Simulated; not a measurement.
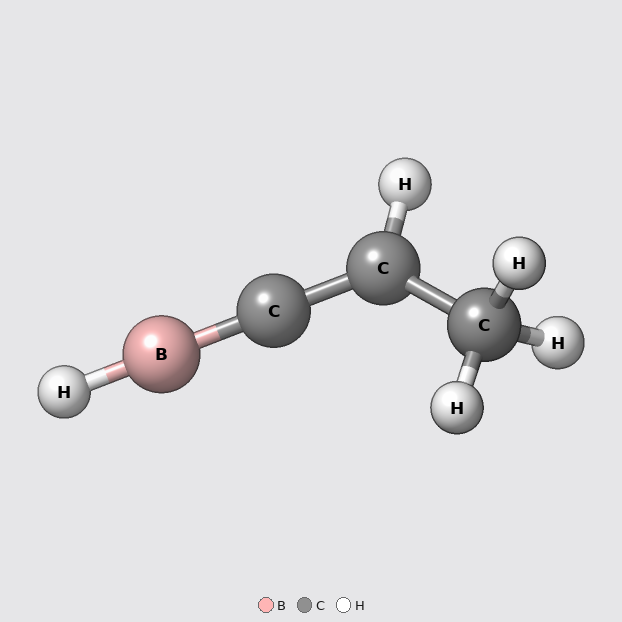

The computed structure is the end point of a PBE0-D4/def2-TZVP optimisation. No frequency run is at hand to confirm it as a minimum. Method: RKS PBE0-D4/def2-TZVPP.

Q: Estimate the LUMO energy (Kohn–Sham orbital).

A: −2.29 eV.

Q: Estimate the HOMO energy (Kohn–Sham orbital).

A: −6.14 eV.

Q: What is the dispersion correction?

A: −11.3 kJ/mol.

Time and hardware: the PBE0-D4/def2-TZVPP run behind this (9 atoms in its input) took 1 s of wall time on 2 threads of AMD EPYC 9B45. The host was shared, so the time is rough. The program was a development build.
